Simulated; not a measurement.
**IrPd3: a trial structure relaxed**

Where does IrPd3 go from the start given, BiF3 (D0_3) type (Fm-3m, No. 225)?

Computed with an electronic-structure code (DFT PBE, scalar-relativistic, plane waves, PAW, unless a step's input says otherwise).

## 1. The starting structure

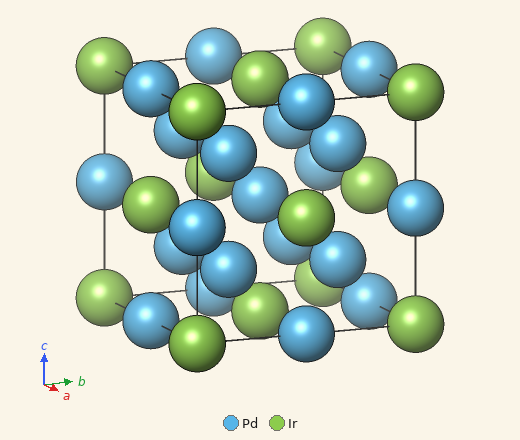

Start, viewed slightly off an axis; palladium blue, iridium green. Atoms on the faces are drawn again on the opposite ones. The cell drawn here is the conventional one.

Coordinates:

```
CELL_PARAMETERS angstrom
0.00000 3.18504 3.18504
3.18504 0.00000 3.18504
3.18504 3.18504 0.00000
ATOMIC_POSITIONS crystal
Pd 0.50000 0.50000 0.50000
Pd 0.25000 0.25000 0.25000
Pd 0.75000 0.75000 0.75000
Ir 0.00000 0.00000 0.00000
```

## 2. Quick check of gap, pressure and forces

The input, input.yaml:

```yaml
crystal:
  lattice:
    - [0.0, 3.1850435148, 3.1850435148]
    - [3.1850435148, 0.0, 3.1850435148]
    - [3.1850435148, 3.1850435148, 0.0]
  atoms:
    - { symbol: Pd, position: [0.5, 0.5, 0.5] }
    - { symbol: Pd, position: [0.25, 0.25, 0.25] }
    - { symbol: Pd, position: [0.75, 0.75, 0.75] }
    - { symbol: Ir, position: [0.0, 0.0, 0.0] }
basis:
  ecutwfc: 420
kpoints:
  mp_grid: { grid: [6, 6, 6] }
hamiltonian:
  xc: pbe
scf:
  occupations: { method: gaussian, width: 0.1 }
  lower_state_search: "off"
output:
  forces: true
  stress: true
  eigenvalues: true
```

The run is started by

```sh
$ dft run input.yaml --threads 1 --pin off --max-ram 2560MiB --backend cpu --events-out ev --progress --plain --runs-dir out
```

The log of the run, shortened:

```text
Warning: RAYON_NUM_THREADS=1 ignored (pool sized by the plan → 1); use --threads N
[...]
Pseudopotentials: kind: paw
Pseudopotential: Pd, paw, valence charge 18, recommended cutoff 420 eV (normal), Pd.paw
Pseudopotential: Ir, paw, valence charge 17, recommended cutoff 420 eV (normal), Ir.paw
Functional definition: PBE
[...]
Crystal: 4 atoms, lattice volume = 64.621 Å³
Basis set: ecut = 420 eV, 1243 PW (Γ), exchange–correlation on 64×64×64 points (8 copies of the dense FFT grid, shifted against one another)
Bands: 43, of which v1, the nominal top of the filled ones, is band 36 counted from 1 (35 counted from 0)
Symmetry: 48 space group operations
Space group: Fm-3m (ITA 225), of the structure as read, at distance tolerance 4.0e-5 Å
[...]
SCF converged after 6 iterations
Free energy (F): -32852.675171 eV
[...]
E sigma→0 (E₀):  -32852.653396 eV
Entropy (-TS):   -0.043551 eV (-10.888 meV/atom)
Fermi energy:    18.625246 eV
[...]
--- Forces (eV/Å), atoms counted from 1 ---
  atom   1  Pd     0.00000000     0.00000000    -0.00000000
  atom   2  Pd     0.00000000    -0.00000000    -0.00000000
  atom   3  Pd    -0.00000000    -0.00000000    -0.00000000
  atom   4  Ir    -0.00000000     0.00000000     0.00000000
[...]
--- Stress (GPa, compression-positive) ---
      -10.152432      -0.000000      -0.000000
        0.000000     -10.152432       0.000000
       -0.000000       0.000000     -10.152432
  P = ⅓ Tr σ = -10.1524 GPa (-101.524 kbar)
--- Band table (eV; the first three rows and the last of 16) ---
[...]
```

Wall time 2.1 s (1 thread of Arm Neoverse V1, shared host); peak memory 0.33 GiB.

From the probe: pressure -10.2 GPa, largest force 0.00 eV/Å, gap on this mesh none (metal). Stress or forces are large, so a loose relaxation on a coarse mesh comes first.

## 3. A loose first relaxation

Changes to input.yaml since step 2:

```diff
@@ -23 +23,6 @@
   eigenvalues: true
+relax:
+  adjacent_minimum: "off"
+  f_tol: 0.04
+  max_steps: 70
+  cell: { stress_tol: 0.4 }
```

The run is started by

```sh
$ dft run input.yaml --threads 1 --pin off --max-ram 2560MiB --backend cpu --events-out ev --progress --plain --runs-dir out
```

The log of the run:

```text
Warning: RAYON_NUM_THREADS=1 ignored (pool sized by the plan → 1); use --threads N
Engine: dft, aarch64-unknown-linux-gnu
[... 4 set-up lines as earlier in the session ...]
  parameter kappa = 0.804
  parameter beta = 0.06672455060314922
  exchange = pbe_x(kappa = kappa, mu = beta*pi^2/3)
  correlation = pbe_c(beta = beta)
Crystal: 4 atoms, lattice volume = 64.621 Å³
Basis set: ecut = 420 eV, 1243 PW (Γ), exchange–correlation on 64×64×64 points (8 copies of the dense FFT grid, shifted against one another)
Bands: 43, of which v1, the nominal top of the filled ones, is band 36 counted from 1 (35 counted from 0)
[... 2 set-up lines as earlier in the session ...]
k-points: 16 of 216
Non-local potential: Pd, projectors of the file, l = 0: 2, l = 1: 2, l = 2: 2, l = 3: 1
Non-local potential: Ir, projectors of the file, l = 0: 3, l = 1: 2, l = 2: 2, l = 3: 1
PAW form: soft (Blöchl's): semilocal exchange-correlation on the pseudo side does not see the compensation charge
PAW one-centre angular grid: Pd, 590 points (default); XC on 64 Gauss nodes
PAW one-centre angular grid: Ir, 590 points (default); XC on 64 Gauss nodes
Initial density: superposition of atomic densities (neutral atoms: chi_scale 0, normalization atom), corrected by the library's trained network
Initial wavefunctions: pseudopotential atomic-orbital guess
Functional: x = pbe(κ = 0.804, μ = 0.2195149727645171), c = pbe(β = 0.06672455060314922)
SCF iter   1: F=—  HF=-32852.675810 eV  |F-HF|=—  |Δ(HF+E_count)|=         —  Δρ=7.05e-3  dr2=2.54e-2  ethr=1.77e-3  ⟨swp⟩=5.5  Hψ=2482  notcnv=0  defer=7
preconditioner: auto → Kerker (q_TF=auto, 2.771 Å⁻¹)  [metal: Δε(μ)=0.043 eV  Ē_g=7.531 eV  σ=0.100 eV  W_gap=0.24  n_scr=14 (ndim 8)  ℏωp=28.8 eV  f_vac=0.000  D(μ)=8.31/eV (n_scr^D=112)]
SCF iter   2: F=—  HF=-32852.675130 eV  |F-HF|=—  |Δ(HF+E_count)|=   6.80e-4  Δρ=3.60e-3  dr2=6.25e-3  ethr=3.57e-5  ⟨swp⟩=1.1  Hψ=817  notcnv=0  defer=11
SCF iter   3: F=—  HF=-32852.675153 eV  |F-HF|=—  |Δ(HF+E_count)|=   2.34e-5  Δρ=3.72e-4  dr2=6.95e-5  ethr=8.81e-6  ⟨swp⟩=1.1  Hψ=664  notcnv=0  defer=11
SCF iter   4: F=—  HF=-32852.675171 eV  |F-HF|=—  |Δ(HF+E_count)|=   1.74e-5  Δρ=7.16e-5  dr2=1.81e-6  ethr=9.78e-8  ⟨swp⟩=1.9  Hψ=728  notcnv=0  defer=11
SCF iter   5: F=—  HF=-32852.675171 eV  |F-HF|=—  |Δ(HF+E_count)|=   6.45e-7  Δρ=1.45e-5  dr2=1.95e-7  ethr=2.54e-9  ⟨swp⟩=2.0  Hψ=964  notcnv=0  defer=11
SCF iter   6: F=-32852.675171 eV  HF=-32852.675171 eV  |F-HF|=1.03e-8  |Δ(HF+E_count)|=   3.60e-9  Δρ=3.70e-6  dr2=1.62e-8  ethr=1.41e-10  ⟨swp⟩=7.0  Hψ=2234  notcnv=0
SCF 1 converged in 6 iterations: F = -32852.675171 eV  dr2 = 1.62e-8
relax step   1: F+E_penalty+E_count = -32852.67517119 eV  Δ(F+E_penalty+E_count) = +0.000e0 eV  max|allowed force component| = 2.602e-18 eV/Å  Δτ_max = 0.0000 Å  P = -10.152 GPa  Ω = 64.621 Å³  (6 SCF iters, dr2 threshold 1.00e-7 eV, accepted)
Crystal: 4 atoms, lattice volume = 55.746 Å³
Basis set: ecut = 420 eV, 1067 PW (Γ), exchange–correlation on 64×64×64 points (8 copies of the dense FFT grid, shifted against one another)
Initial density: handed on by an earlier stage of this run
Initial wavefunctions: those handed on with the density
iter 1 solved again at ethr=2.27e-3 eV; its pass at ethr=3.10e-3 eV (dr2=1.61e0 eV) is discarded
SCF iter   1: F=—  HF=-32852.659623 eV  |F-HF|=—  |Δ(HF+E_count)|=         —  Δρ=3.81e-2  dr2=1.62e0  ethr=2.27e-3  ⟨swp⟩=1.0  Hψ=2883  notcnv=0
preconditioner: auto → Kerker (q_TF=auto, 2.841 Å⁻¹)  [metal: Δε(μ)=0.069 eV  Ē_g=8.748 eV  σ=0.100 eV  W_gap=0.37  n_scr=14 (ndim 8)  ℏωp=31.1 eV  f_vac=0.000  D(μ)=4.16/eV (n_scr^D=58)]
SCF iter   2: F=—  HF=-32852.525875 eV  |F-HF|=—  |Δ(HF+E_count)|=   1.34e-1  Δρ=1.92e-2  dr2=4.50e-1  ethr=2.27e-3  ⟨swp⟩=1.4  Hψ=697  notcnv=0
SCF iter   3: F=—  HF=-32852.474726 eV  |F-HF|=—  |Δ(HF+E_count)|=   5.11e-2  Δρ=3.25e-3  dr2=6.10e-3  ethr=6.34e-4  ⟨swp⟩=1.6  Hψ=707  notcnv=0
SCF iter   4: F=—  HF=-32852.473916 eV  |F-HF|=—  |Δ(HF+E_count)|=   8.11e-4  Δρ=7.64e-4  dr2=3.18e-4  ethr=8.59e-6  ⟨swp⟩=2.2  Hψ=993  notcnv=0
SCF iter   5: F=—  HF=-32852.473865 eV  |F-HF|=—  |Δ(HF+E_count)|=   5.08e-5  Δρ=2.12e-4  dr2=3.54e-5  ethr=4.48e-7  ⟨swp⟩=2.5  Hψ=1115  notcnv=0
SCF iter   6: F=—  HF=-32852.473863 eV  |F-HF|=—  |Δ(HF+E_count)|=   1.73e-6  Δρ=6.10e-5  dr2=2.04e-6  ethr=4.99e-8  ⟨swp⟩=1.1  Hψ=681  notcnv=0
SCF iter   7: F=-32852.473863 eV  HF=-32852.473863 eV  |F-HF|=1.79e-7  |Δ(HF+E_count)|=   1.78e-7  Δρ=1.60e-5  dr2=2.18e-7  ethr=5.63e-10  ⟨swp⟩=7.2  Hψ=2645  notcnv=0
SCF 2 converged in 7 iterations: F = -32852.473863 eV  dr2 = 2.18e-7
relax step   2: F+E_penalty+E_count = -32852.47386262 eV  Δ(F+E_penalty+E_count) = +2.013e-1 eV  max|allowed force component| = 2.111e-17 eV/Å  Δτ_max = 0.0000 Å  P = +22.555 GPa  Ω = 55.746 Å³  energy of the carried Pulay correction = +3.478e-3 eV  (7 SCF iters, dr2 threshold 4.00e-7 eV, rejected (line search))
Crystal: 4 atoms, lattice volume = 61.579 Å³
iter 1 solved again at ethr=1.98e-3 eV; its pass at ethr=3.10e-3 eV (dr2=1.41e0 eV) is discarded
SCF iter   1: F=—  HF=-32852.920249 eV  |F-HF|=—  |Δ(HF+E_count)|=         —  Δρ=3.29e-2  dr2=1.41e0  ethr=1.98e-3  ⟨swp⟩=1.0  Hψ=2912  notcnv=0
preconditioner: auto → Kerker (q_TF=auto, 2.794 Å⁻¹)  [metal: Δε(μ)=0.017 eV  Ē_g=8.033 eV  σ=0.100 eV  W_gap=0.10  n_scr=14 (ndim 8)  ℏωp=29.6 eV  f_vac=0.000  D(μ)=10.81/eV (n_scr^D=168)]
SCF iter   2: F=—  HF=-32852.832497 eV  |F-HF|=—  |Δ(HF+E_count)|=   8.78e-2  Δρ=1.62e-2  dr2=3.83e-1  ethr=1.98e-3  ⟨swp⟩=1.0  Hψ=688  notcnv=0
SCF iter   3: F=—  HF=-32852.798219 eV  |F-HF|=—  |Δ(HF+E_count)|=   3.43e-2  Δρ=2.69e-3  dr2=8.18e-3  ethr=5.40e-4  ⟨swp⟩=1.0  Hψ=688  notcnv=0
SCF iter   4: F=—  HF=-32852.797356 eV  |F-HF|=—  |Δ(HF+E_count)|=   8.63e-4  Δρ=5.51e-4  dr2=1.41e-4  ethr=1.15e-5  ⟨swp⟩=1.1  Hψ=777  notcnv=0
SCF iter   5: F=—  HF=-32852.797348 eV  |F-HF|=—  |Δ(HF+E_count)|=   7.58e-6  Δρ=1.23e-4  dr2=6.99e-6  ethr=1.99e-7  ⟨swp⟩=2.6  Hψ=1182  notcnv=0
SCF iter   6: F=—  HF=-32852.797361 eV  |F-HF|=—  |Δ(HF+E_count)|=   1.29e-5  Δρ=2.37e-5  dr2=3.76e-7  ethr=9.84e-9  ⟨swp⟩=2.1  Hψ=1014  notcnv=0
SCF iter   7: F=—  HF=-32852.797361 eV  |F-HF|=—  |Δ(HF+E_count)|=   7.56e-8  Δρ=7.32e-6  dr2=2.48e-8  ethr=5.30e-10  ⟨swp⟩=1.9  Hψ=931  notcnv=0
SCF iter   8: F=—  HF=-32852.797361 eV  |F-HF|=—  |Δ(HF+E_count)|=  2.76e-10  Δρ=1.85e-6  dr2=2.76e-9  ethr=3.61e-12  ⟨swp⟩=6.3  Hψ=2487  notcnv=0
SCF iter   9: F=-32852.797361 eV  HF=-32852.797361 eV  |F-HF|=1.46e-10  |Δ(HF+E_count)|=  9.46e-11  Δρ=4.25e-7  dr2=1.87e-10  ethr=3.61e-12  ⟨swp⟩=3.2  Hψ=1895  notcnv=0
SCF 3 converged in 9 iterations: F = -32852.797361 eV  dr2 = 1.87e-10
relax step   3: F+E_penalty+E_count = -32852.79736116 eV  Δ(F+E_penalty+E_count) = -1.222e-1 eV  max|allowed force component| = 1.590e-17 eV/Å  Δτ_max = 0.0000 Å  P = -2.164 GPa  Ω = 61.579 Å³  energy of the carried Pulay correction = +1.137e-3 eV  (9 SCF iters, accepted)
Crystal: 4 atoms, lattice volume = 60.803 Å³
iter 1 solved again at ethr=2.61e-5 eV; its pass at ethr=3.10e-3 eV (dr2=1.86e-2 eV) is discarded
SCF iter   1: F=—  HF=-32852.803936 eV  |F-HF|=—  |Δ(HF+E_count)|=         —  Δρ=3.82e-3  dr2=1.84e-2  ethr=2.61e-5  ⟨swp⟩=1.0  Hψ=2784  notcnv=0
preconditioner: auto → Kerker (q_TF=auto, 2.800 Å⁻¹)  [metal: Δε(μ)=0.048 eV  Ē_g=8.025 eV  σ=0.100 eV  W_gap=0.26  n_scr=14 (ndim 8)  ℏωp=29.7 eV  f_vac=0.000  D(μ)=7.54/eV (n_scr^D=112)]
SCF iter   2: F=—  HF=-32852.802692 eV  |F-HF|=—  |Δ(HF+E_count)|=   1.24e-3  Δρ=1.90e-3  dr2=5.06e-3  ethr=2.59e-5  ⟨swp⟩=1.0  Hψ=688  notcnv=0
SCF iter   3: F=—  HF=-32852.802208 eV  |F-HF|=—  |Δ(HF+E_count)|=   4.84e-4  Δρ=3.07e-4  dr2=9.86e-5  ethr=7.12e-6  ⟨swp⟩=1.0  Hψ=688  notcnv=0
SCF iter   4: F=—  HF=-32852.802203 eV  |F-HF|=—  |Δ(HF+E_count)|=   5.19e-6  Δρ=6.98e-5  dr2=2.23e-6  ethr=1.39e-7  ⟨swp⟩=1.4  Hψ=702  notcnv=0
iter 5 did not close the SCF: its close was put off for the readings that it lacked (scf_convergence_deferred on its scf_iter line)
SCF iter   5: F=-32852.802203 eV  HF=-32852.802203 eV  |F-HF|=5.73e-8  |Δ(HF+E_count)|=   7.79e-8  Δρ=1.53e-5  dr2=1.41e-7  ethr=3.14e-9  ⟨swp⟩=2.6  Hψ=1182  notcnv=0
SCF iter   6: F=-32852.802203 eV  HF=-32852.802203 eV  |F-HF|=9.46e-10  |Δ(HF+E_count)|=   3.03e-9  Δρ=2.83e-6  dr2=3.82e-9  ethr=1.99e-10  ⟨swp⟩=2.0  Hψ=2006  notcnv=0
SCF 4 converged in 6 iterations: F = -32852.802203 eV  dr2 = 3.82e-9
relax step   4: F+E_penalty+E_count = -32852.80220306 eV  Δ(F+E_penalty+E_count) = -4.842e-3 eV  max|allowed force component| = 1.417e-17 eV/Å  Δτ_max = 0.0000 Å  P = +0.320 GPa  Ω = 60.803 Å³  energy of the carried Pulay correction = +1.436e-3 eV  (6 SCF iters, dr2 threshold 4.00e-7 eV, accepted)
Basis set: ecut = 420 eV, 1243 PW (Γ), exchange–correlation on 60×60×60 points (8 copies of the dense FFT grid, shifted against one another)
Initial wavefunctions: pseudopotential atomic-orbital guess (no wavefunctions were taken with the density)
iter 1 solved again at ethr=1.40e-8 eV; its pass at ethr=3.10e-3 eV (dr2=9.92e-6 eV) is discarded
SCF iter   1: F=—  HF=-32852.800249 eV  |F-HF|=—  |Δ(HF+E_count)|=         —  Δρ=1.85e-4  dr2=3.58e-6  ethr=1.40e-8  ⟨swp⟩=3.3  Hψ=4277  notcnv=0
preconditioner: auto → Kerker (q_TF=auto, 2.800 Å⁻¹)  [metal: Δε(μ)=0.046 eV  Ē_g=8.032 eV  σ=0.100 eV  W_gap=0.26  n_scr=14 (ndim 8)  ℏωp=29.7 eV  f_vac=0.000  D(μ)=7.99/eV (n_scr^D=112)]
SCF iter   2: F=—  HF=-32852.800257 eV  |F-HF|=—  |Δ(HF+E_count)|=   8.28e-6  Δρ=9.56e-5  dr2=9.83e-7  ethr=5.04e-9  ⟨swp⟩=2.5  Hψ=1220  notcnv=0
SCF iter   3: F=—  HF=-32852.800257 eV  |F-HF|=—  |Δ(HF+E_count)|=   3.14e-7  Δρ=1.44e-5  dr2=2.70e-8  ethr=1.38e-9  ⟨swp⟩=2.9  Hψ=1246  notcnv=0
iter 4 did not close the SCF: its close was put off for the readings that it lacked (scf_convergence_deferred on its scf_iter line)
SCF iter   4: F=-32852.800257 eV  HF=-32852.800257 eV  |F-HF|=1.75e-10  |Δ(HF+E_count)|=   1.63e-8  Δρ=1.36e-6  dr2=3.74e-10  ethr=3.80e-11  ⟨swp⟩=2.0  Hψ=1136  notcnv=0
iter 5 did not close the SCF: its close was put off for the readings that it lacked (scf_convergence_deferred on its scf_iter line)
SCF iter   5: F=-32852.800257 eV  HF=-32852.800257 eV  |F-HF|=1.46e-11  |Δ(HF+E_count)|=  3.20e-10  Δρ=2.50e-7  dr2=3.43e-11  ethr=1.00e-12  ⟨swp⟩=2.6  Hψ=1089  notcnv=0
SCF iter   6: F=-32852.800257 eV  HF=-32852.800257 eV  |F-HF|=7.28e-12  |Δ(HF+E_count)|=    0.00e0  Δρ=5.85e-8  dr2=3.05e-12  ethr=1.00e-12  ⟨swp⟩=1.1  Hψ=1453  notcnv=0
SCF 5 converged in 6 iterations: F = -32852.800257 eV  dr2 = 3.05e-12
relax step   5: F+E_penalty+E_count = -32852.80025747 eV  Δ(F+E_penalty+E_count) = +1.946e-3 eV  max|allowed force component| = 1.677e-17 eV/Å  Δτ_max = 0.0000 Å  P = +0.364 GPa  Ω = 60.803 Å³  stress off target by 3.64e-1 GPa  SCF on the basis re-selected at this cell (its energy is not comparable with the rows above)  (6 SCF iters)
basis re-selected at this cell: Δ(F+E_penalty+E_count) = +1.946e-3 eV, ΔP = +0.044 GPa vs the last step (what re-selecting the basis moved, of the pressure what is left beyond the Pulay correction that the steps carried, after the strain that the cell walked since its last selection, with what the two solves' SCF thresholds leave and, on support functions, any second-order correction that the steps lacked; it is no measure of the basis error at this ecutwfc). The dense FFT grid was sized anew with the basis: this SCF ran on 30×30×30 points, the steps before it on 32×32×32, so part of this shift can come from that change (see relax.cell in the input reference). This SCF's stress stands 3.64e-1 GPa from its target on what of the cell is left free (relax.cell.stress_tol is 4.00e-1 GPa) and its largest allowed force component is 1.68e-17 eV/Å (relax.f_tol is 4.00e-2 eV/Å): within both
SCF converged after 6 iterations
Free energy (F): -32852.800257 eV
Harris-Foulkes:  -32852.800257 eV  (|F-HF|=7.28e-12)
Internal energy: -32852.760312 eV  (E = F + TS)
E sigma→0 (E₀):  -32852.780285 eV
Entropy (-TS):   -0.039946 eV (-9.986 meV/atom)
Fermi energy:    20.216068 eV
--- Per-component energies (eV) ---
  E_band       = -557.225243
  E_kinetic    = 2161.647036
  E_local      = -6527.924175  (includes V_loc(G=0)·N_el)
  E_nonlocal   = 724.701757
  E_hartree    = 2618.629260
  E_xc         = -772.680317
  E_vxc        = -933.191861  (∫ρ·V_xc dr)
  E_paw        = -20473.865286  (= ΣΔE_a)
  E_vpaw       = -1219.717202  (= ΣTr[D̂ρ^β])
  E_aug_tail   = 0.000730  (compensation charges beyond the density's cutoff)
  E_ewald      = -10583.269316
  E_smearing   = -0.039946  (= −TS)
  E_closure    = -0.000000  (closes the sum)
  Σ components = -32852.800257   (vs F -32852.800257, Δ=0.00e0)
--- Forces (eV/Å), atoms counted from 1 ---
  atom   1  Pd     0.00000000    -0.00000000     0.00000000
  atom   2  Pd     0.00000000     0.00000000     0.00000000
  atom   3  Pd    -0.00000000    -0.00000000    -0.00000000
  atom   4  Ir    -0.00000000     0.00000000     0.00000000
  max |Σ_I F_I| component: 4.63e-18 eV/Å
--- Stress (GPa, compression-positive) ---
        0.363912       0.000000      -0.000000
        0.000000       0.363912       0.000000
        0.000000       0.000000       0.363912
  P = ⅓ Tr σ = 0.3639 GPa (3.639 kbar)
--- Band table (eV; the first three rows and the last of 16) ---
  k-point 0: bands = ["-71.4490", "-64.2357", "-64.2232", "-63.9406", "-29.9741", "-29.9741", "-29.9741", "-29.9704", "-29.9704", "-29.9704", "-29.6490", "-29.6490", "-29.6490", "-28.3151", "-28.3151", "-28.3151", "12.3283", "14.7076", "14.7076", "16.3085", "16.3085", "16.3085", "16.5217", "16.5217", "16.5217", "17.0747", "17.0747", "17.0747", "19.0340", "19.0340", "19.1109", "19.1109", "20.2571", "20.2571", "20.5629", "20.5629", "20.5629", "27.4839", "28.2199", "28.8392", "28.8392", "28.8392", "29.1375"]
  k-point 1: bands = ["-71.4489", "-64.2345", "-64.2238", "-63.9413", "-29.9907", "-29.9820", "-29.9820", "-29.9662", "-29.9662", "-29.9516", "-29.6502", "-29.6458", "-29.6458", "-28.3165", "-28.3144", "-28.3144", "12.7240", "14.9309", "14.9309", "15.7388", "16.1134", "16.1134", "16.7449", "16.7449", "16.8558", "16.9766", "16.9766", "17.4159", "18.9762", "18.9762", "19.1120", "19.1120", "19.6571", "20.1190", "20.1190", "20.4321", "20.4321", "25.7721", "27.8994", "28.3436", "28.3436", "28.7641", "28.8375"]
  k-point 2: bands = ["-71.4489", "-64.2315", "-64.2255", "-63.9427", "-29.9954", "-29.9909", "-29.9909", "-29.9646", "-29.9646", "-29.9413", "-29.6549", "-29.6397", "-29.6397", "-28.3187", "-28.3130", "-28.3130", "13.7703", "15.5302", "15.5302", "15.5798", "16.0657", "16.0657", "16.4340", "16.6687", "16.6687", "16.7613", "16.7613", "17.7123", "18.6313", "18.9168", "18.9168", "19.1582", "19.1582", "19.7634", "19.7634", "20.1886", "20.1886", "22.9074", "27.7963", "27.7963", "28.0091", "28.5598", "28.7324"]
  k-point 15: bands = ["-71.4488", "-64.2285", "-64.2270", "-63.9443", "-30.0359", "-30.0190", "-29.9930", "-29.9601", "-29.9244", "-29.9220", "-29.6641", "-29.6386", "-29.6285", "-28.3213", "-28.3122", "-28.3079", "14.6158", "14.9072", "15.3488", "15.5539", "16.1094", "16.1182", "16.8216", "16.8598", "16.9409", "16.9833", "18.0717", "18.2062", "18.4127", "18.4746", "18.8028", "19.0410", "19.3824", "19.8029", "20.5268", "20.6989", "20.8902", "21.0558", "21.2190", "21.6393", "28.8277", "29.7961", "32.4614"]
--- Relaxed structure (4 steps of the walk, 3 accepted, 1 SCFs on fresh bases) ---
  F+E_penalty+E_count = -32852.80025747 eV   max|allowed force component| = 1.677e-17 eV/Å   (the final SCF, on the basis selected at the relaxed cell)
  cell:  # Å, volume = 60.8035 Å³
    - [4.33106622796125e-34, 3.1210410646054543, 3.1210410646054543]
    - [3.1210410646054543, -5.6049092361851485e-34, 3.1210410646054543]
    - [3.1210410646054543, 3.1210410646054543, 4.203681927138861e-34]
  atoms:
    - { symbol: Pd, position: [0.5, 0.5, 0.5] }
    - { symbol: Pd, position: [0.25, 0.25, 0.25] }
    - { symbol: Pd, position: [0.7499999999999999, 0.7499999999999999, 0.7499999999999999] }
    - { symbol: Ir, position: [8.273251184320975e-37, -2.3989352876469593e-38, -4.011142823268185e-36] }
```

Wall time 13 s (1 thread of Arm Neoverse V1, shared host); peak memory 0.35 GiB.

Step by step:

```csv
step,E - E(step 1) (eV/cell),largest force component (eV/Å),pressure (GPa),volume (Å³)
1,0.0000,0.0000,-10.15,64.62
2,0.2013,0.0000,22.56,55.75
3,-0.1222,0.0000,-2.16,61.58
4,-0.1270,0.0000,0.32,60.80
5,-0.1251,0.0000,0.36,60.80
```

Step 1 is the start. Step 5 repeats the geometry before it on a plane-wave basis chosen anew for that cell, so its energy need not be comparable with the rows above. Step 2 was tried and not accepted.

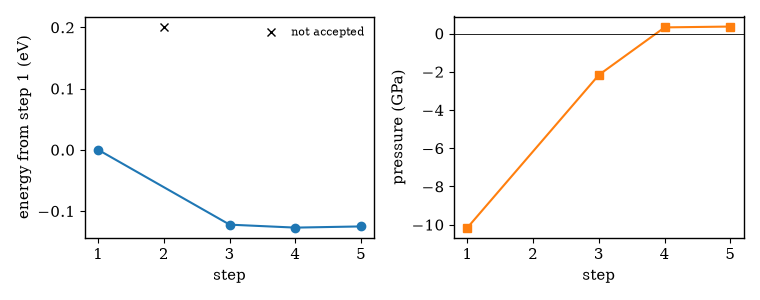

Energy and pressure along the relaxation.

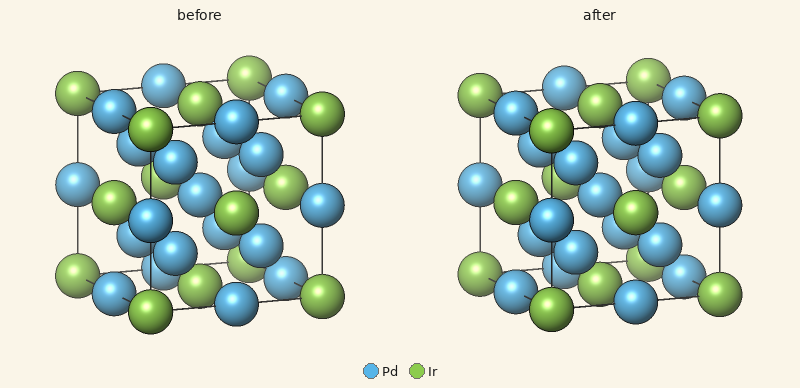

Before and after, at one scale.

Lengths and angles in the start's conventional setting:

|  | before | after | change |
| --- | --- | --- | --- |
| a (Å) | 6.370 | 6.242 | -2.0 % |
| b (Å) | 6.370 | 6.242 | -2.0 % |
| c (Å) | 6.370 | 6.242 | -2.0 % |
| volume (Å³/atom) | 16.16 | 15.20 | -5.9 % |
| shortest distance (Å) | 2.758 | 2.703 | -2.0 % |
| space group (0.01 Å) | Fm-3m | Fm-3m | same |

The run keeps the 48 symmetry operations of the start, so it could not have lowered the symmetry.

(Part 1 of 2 ends here.)
